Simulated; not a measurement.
Single-point calculation of CsSrBr₃

- system: CsSrBr₃ (Pm-3m, 5 atoms in the cell)
- method: DFT, PBE, plane waves, PAW, no spin polarisation

The structure was built on a prototype by a generator; it need not be a known phase. The geometry comes from this level: r2SCAN. It belongs to a series of runs on one base structure; here: low cutoff and coarse mesh.

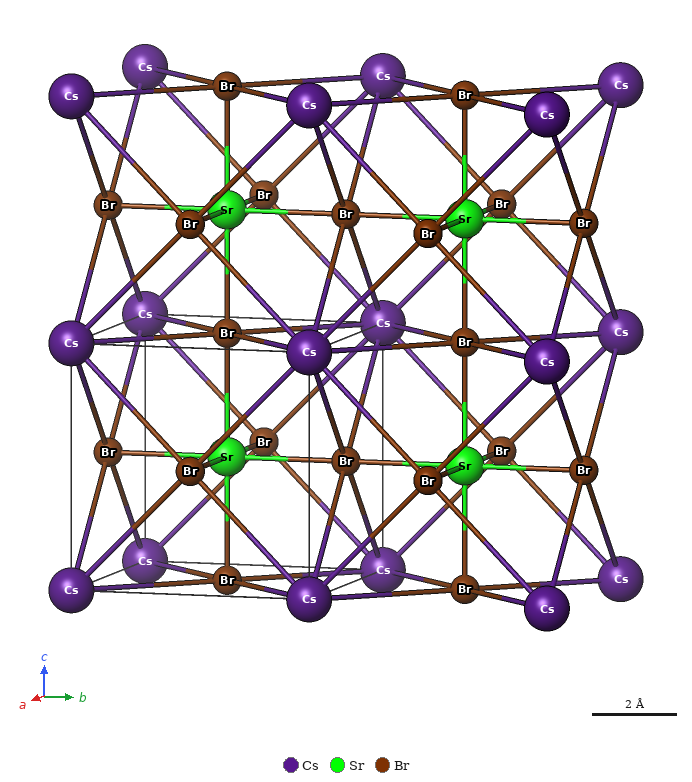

Figure 1. The structure as given in the input (ball-and-stick view of the cell of the calculation, repeated 1 × 2 × 2, seen slightly off an axis). An atom can appear more than once, as a periodic image. Near neighbours in the periodic cell (some may lie outside the picture): Cs has 12 Br at 4.22 Å; Sr has 6 Br at 2.98 Å; Br has 4 Cs at 4.22 Å and 2 Sr at 2.98 Å.

The input:
```yaml
crystal:
  lattice:
    - [5.9641670897, 0.0, 0.0]
    - [0.0, 5.9641670897, 0.0]
    - [0.0, 0.0, 5.9641670897]
  atoms:
    - { symbol: Cs, position: [0.0, 0.0, 0.0] }
    - { symbol: Sr, position: [0.5, 0.5, 0.5] }
    - { symbol: Br, position: [0.5, 0.5, 0.0] }
    - { symbol: Br, position: [0.5, 0.0, 0.5] }
    - { symbol: Br, position: [0.0, 0.5, 0.5] }
kpoints:
  mp_grid: { grid: [2, 2, 2] }
  band_path:
    path: [[0.0, 0.0, 0.0], [0.0, 0.5, 0.0], [0.5, 0.5, 0.0], [0.5, 0.5, 0.5]]
    npoints: 1
hamiltonian:
  xc: pbe
scf:
  occupations: { method: fermi_dirac, width: 0.02 }
  n_extra_bands: 5
output:
  forces: true
  stress: true
  eigenvalues: true
basis:
  ecutwfc: 260
```

Command:
```bash
dft run input.yaml --threads 2 --pin off --max-ram 3686MiB --backend cpu --events-out ev --progress --plain --runs-dir out
```

Output:
```
Warning: basis.ecutwfc = 260 eV is below the records' recommended 420 eV, and the density's cutoff is lower with it unless basis.ecutrho_ratio is high enough to keep the records' density cutoff: compare with a run at a higher cutoff
scf.n_extra_bands = 5 over 20 filled bands (N_el = 40.0): the run solves 25 bands
Engine: dft, aarch64-unknown-linux-gnu
Pseudopotentials: kind: paw
Pseudopotential: Cs, paw, valence charge 9, recommended cutoff 420 eV (normal), Cs.paw
Pseudopotential: Sr, paw, valence charge 10, recommended cutoff 420 eV (normal), Sr.paw
Pseudopotential: Br, paw, valence charge 7, recommended cutoff 420 eV (normal), Br.paw
Functional definition: PBE
  parameter kappa = 0.804
  parameter beta = 0.06672455060314922
  exchange = pbe_x(kappa = kappa, mu = beta*pi^2/3)
  correlation = pbe_c(beta = beta)
Crystal: 5 atoms, lattice volume = 212.153 Å³
Basis set: ecut = 260 eV, 2007 PW (Γ), exchange–correlation on 64×64×64 points (8 copies of the dense FFT grid, shifted against one another)
Bands: 25, of which v1, the nominal top of the filled ones, is band 20 counted from 1 (19 counted from 0)
Symmetry: 48 space group operations
Space group: Pm-3m (ITA 221), of the structure as read, at distance tolerance 6.0e-5 Å
k-points: 4 of 8
Non-local potential: Cs, projectors of the file, l = 0: 3, l = 1: 2, l = 2: 2, l = 3: 2
Non-local potential: Sr, projectors of the file, l = 0: 3, l = 1: 2, l = 2: 2
Non-local potential: Br, projectors of the file, l = 0: 2, l = 1: 2, l = 2: 2
PAW form: soft (Blöchl's): semilocal exchange-correlation on the pseudo side does not see the compensation charge
PAW one-centre angular grid: Cs, 194 points (default); XC on 64 Gauss nodes
PAW one-centre angular grid: Sr, 110 points (default); XC on 64 Gauss nodes
PAW one-centre angular grid: Br, 110 points (default); XC on 64 Gauss nodes
Initial density: superposition of atomic densities (neutral atoms: chi_scale 0, normalization atom), corrected by the library's trained network
Initial wavefunctions: pseudopotential atomic-orbital guess
Functional: x = pbe(κ = 0.804, μ = 0.2195149727645171), c = pbe(β = 0.06672455060314922)
SCF iter   1: F=—  HF=-17574.118840 eV  |F-HF|=—  |Δ(HF+E_count)|=         —  Δρ=1.91e-3  dr2=2.97e-3  ethr=1.77e-3  ⟨swp⟩=12.8  Hψ=584  notcnv=0
preconditioner: auto → Resta (q_TF=auto, 2.066 Å⁻¹)  ε∞=2.5  [insulator: Δε(μ)=4.263 eV  Ē_g=12.334 eV  σ=0.020 eV  W_gap=1.00  n_scr=26 (ndim 8)  ℏωp=15.3 eV  f_vac=0.042  D(μ)=0.00/eV (n_scr^D=0)  ε∞_Penn≈2.5]
SCF iter   2: F=—  HF=-17574.121269 eV  |F-HF|=—  |Δ(HF+E_count)|=   2.43e-3  Δρ=1.02e-3  dr2=7.23e-4  ethr=7.43e-6  ⟨swp⟩=3.2  Hψ=264  notcnv=0  defer=3
SCF iter   3: F=—  HF=-17574.122029 eV  |F-HF|=—  |Δ(HF+E_count)|=   7.60e-4  Δρ=1.04e-4  dr2=3.16e-5  ethr=1.81e-6  ⟨swp⟩=2.0  Hψ=159  notcnv=0  defer=3
SCF iter   4: F=—  HF=-17574.121215 eV  |F-HF|=—  |Δ(HF+E_count)|=   8.14e-4  Δρ=3.43e-5  dr2=4.52e-6  ethr=7.90e-8  ⟨swp⟩=2.0  Hψ=172  notcnv=0  defer=3
SCF iter   5: F=—  HF=-17574.121215 eV  |F-HF|=—  |Δ(HF+E_count)|=   7.59e-9  Δρ=7.01e-6  dr2=1.63e-7  ethr=1.13e-8  ⟨swp⟩=2.0  Hψ=152  notcnv=0  defer=3
SCF iter   6: F=-17574.121216 eV  HF=-17574.121216 eV  |F-HF|=7.42e-9  |Δ(HF+E_count)|=   1.55e-7  Δρ=2.04e-6  dr2=9.98e-9  ethr=2.50e-10  ⟨swp⟩=11.5  Hψ=550  notcnv=0
SCF 1 converged in 6 iterations: F = -17574.121216 eV  dr2 = 9.98e-9
  greatest PAW one-centre occupation: 0.986 electrons in one spin orbital (limit 2), on the Sr atom at site 1 (counted from 0), in its partial waves of l = 0
```

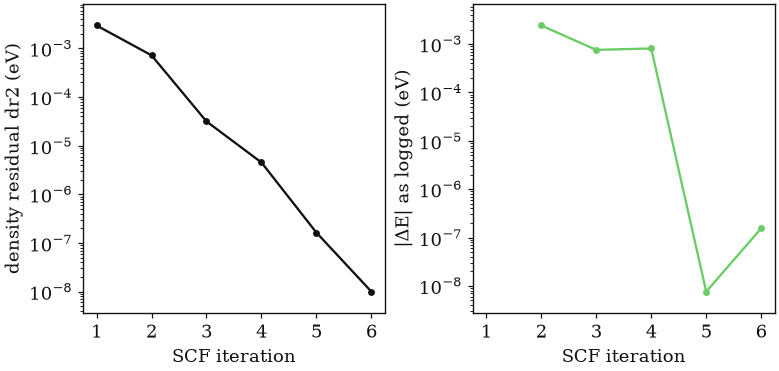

Figure 2. Convergence of the self-consistent field: density residual dr2 and size of the energy change against the SCF iteration. The residual falls at every step.

```
NSCF: frozen V_eff on 4 k-points
SCF converged after 6 iterations
Free energy (F): -17574.121216 eV
Harris-Foulkes:  -17574.121216 eV  (|F-HF|=7.42e-9)
Internal energy: -17574.121216 eV  (E = F + TS)
E sigma→0 (E₀):  -17574.121216 eV
Fermi energy:    3.750095 eV
--- Per-component energies (eV) ---
  E_band       = -262.940434
  E_kinetic    = 788.285215
  E_local      = -1888.316567  (includes V_loc(G=0)·N_el)
  E_nonlocal   = 443.293605
  E_hartree    = 545.769751
  E_xc         = -1142.846522
  E_vxc        = -601.359511  (∫ρ·V_xc dr)
  E_paw        = -14501.414776  (= ΣΔE_a)
  E_vpaw       = -96.382649  (= ΣTr[D̂ρ^β])
  E_aug_tail   = -0.000035  (compensation charges beyond the density's cutoff)
  E_ewald      = -1818.891887
  E_smearing   = -0.000000  (= −TS)
  E_closure    = 0.000000  (closes the sum)
  Σ components = -17574.121216   (vs F -17574.121216, Δ=0.00e0)
--- Forces (eV/Å), atoms counted from 1 ---
  atom   1  Cs    -0.00000000     0.00000000     0.00000000
  atom   2  Sr     0.00000000    -0.00000000    -0.00000000
  atom   3  Br    -0.00000000     0.00000000    -0.00000000
  atom   4  Br    -0.00000000     0.00000000    -0.00000000
  atom   5  Br    -0.00000000    -0.00000000    -0.00000000
  max |Σ_I F_I| component: 1.62e-23 eV/Å
--- Stress (GPa, compression-positive) ---
        0.701219      -0.000000       0.000000
        0.000000       0.701219       0.000000
       -0.000000      -0.000000       0.701219
  P = ⅓ Tr σ = 0.7012 GPa (7.012 kbar)
--- Band table (eV) ---
  k-point 0: bands = ["-31.4254", "-18.3288", "-13.5099", "-13.5099", "-13.5099", "-11.0868", "-10.8700", "-10.8700", "-5.1099", "-5.1099", "-5.1099", "0.3853", "0.3853", "0.3853", "1.1569", "1.1569", "1.1569", "1.3907", "1.3907", "1.3907", "5.8604", "6.7400", "6.7400", "6.7400", "7.3234"]
  k-point 1: bands = ["-31.4255", "-18.3280", "-13.6424", "-13.5095", "-13.5095", "-11.0135", "-10.8881", "-10.6743", "-5.1050", "-5.1028", "-5.1028", "-0.0690", "0.5016", "0.5016", "0.7193", "0.9188", "0.9188", "1.0396", "1.2821", "1.2821", "7.0055", "7.5166", "7.5351", "8.0674", "8.0674"]
  k-point 2: bands = ["-31.4250", "-18.3273", "-13.6412", "-13.6412", "-13.5083", "-10.9404", "-10.6669", "-10.6669", "-5.1207", "-5.1207", "-5.0946", "-0.3924", "0.1726", "0.2854", "0.7679", "0.8543", "0.8543", "0.9807", "0.9807", "1.5978", "7.9891", "8.0563", "8.0563", "8.4916", "8.7678"]
  k-point 3: bands = ["-31.4248", "-18.3267", "-13.6403", "-13.6403", "-13.6403", "-10.6642", "-10.6642", "-10.6642", "-5.1401", "-5.1401", "-5.1401", "-0.6821", "0.2907", "0.2907", "0.3383", "0.3383", "0.3383", "1.6086", "1.6086", "1.6086", "7.5833", "7.5833", "7.5833", "7.6395", "9.1804"]
```

File bands.tsv:
```
# k_distance	band_0	band_1	band_2	band_3	band_4	band_5	band_6	band_7	band_8	band_9	band_10	band_11	band_12	band_13	band_14	band_15	band_16	band_17	band_18	band_19	band_20	band_21	band_22	band_23	band_24
# fermi_ev = 3.750095
# lock_threshold_ev = 1e-6
# [0, 0, 0] at k_distance = 0.000000
# [0, 0.5, 0] at k_distance = 0.526745
# [0.5, 0.5, 0] at k_distance = 1.053489
# [0.5, 0.5, 0.5] at k_distance = 1.580234
# levels_relative_to = fermi_ev
# free_energy_ev = -17574.121216
# largest_residual_norms_ev = 1.073e-3 4.781e-4 6.399e-4 8.069e-4 1.376e-3 9.345e-4 1.352e-3 1.490e-3 7.744e-4 8.219e-4 7.355e-4 1.227e-3 1.075e-3 1.180e-3 1.419e-3 8.508e-4 1.369e-3 1.032e-3 1.425e-3 1.710e-3 8.285e-4 6.150e-4 1.034e-3 1.313e-3 1.121e-3
0.000000	-35.175538	-22.078872	-17.260038	-17.260038	-17.260038	-14.836932	-14.620120	-14.620120	-8.860030	-8.860030	-8.860030	-3.364830	-3.364830	-3.364830	-2.593177	-2.593177	-2.593177	-2.359375	-2.359375	-2.359375	2.110349	2.989862	2.989862	2.989862	3.573274
0.526745	-35.175583	-22.078135	-17.392504	-17.259622	-17.259622	-14.763566	-14.638150	-14.424354	-8.855056	-8.852899	-8.852899	-3.819124	-3.248526	-3.248526	-3.030760	-2.831252	-2.831252	-2.710525	-2.467960	-2.467960	3.255403	3.766504	3.785017	4.317306	4.317306
1.053489	-35.175112	-22.077411	-17.391263	-17.391263	-17.258345	-14.690509	-14.416982	-14.416982	-8.870812	-8.870812	-8.844646	-4.142454	-3.577504	-3.464737	-2.982177	-2.895765	-2.895765	-2.769383	-2.769383	-2.152328	4.239012	4.306157	4.306157	4.741510	5.017728
1.580234	-35.174900	-22.076836	-17.390401	-17.390401	-17.390400	-14.414303	-14.414303	-14.414303	-8.890210	-8.890210	-8.890210	-4.432219	-3.459405	-3.459405	-3.411759	-3.411759	-3.411759	-2.141491	-2.141491	-2.141491	3.833252	3.833252	3.833252	3.889404	5.430311
```

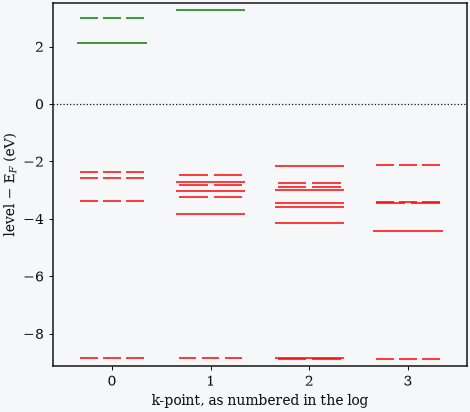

Figure 3. Kohn–Sham levels near the Fermi level (dotted) at the few k-points that the log prints; levels within 0.02 eV of each other stand side by side. Among these points the highest filled and lowest empty levels are 4.25 eV apart, which is the gap on the mesh.

Key numbers:

```csv
quantity,value
outcome,converged
space group (tolerance 0.01 Å),Pm-3m (221)
electrons treated,40
free energy,−17574.1212 eV
Fermi energy,3.750 eV
gap on the k-point mesh,4.25 eV
pressure,0.70 GPa
largest force (length of the vector),under 0.001 eV/Å
hardware,"2 threads of Arm Neoverse V1, 24 GiB of memory available, shared host"
wall time,0.87 s (CPU time 1.6 s)
peak memory,0.32 GiB
```

The program warns: the cutoff is below the recommended one.
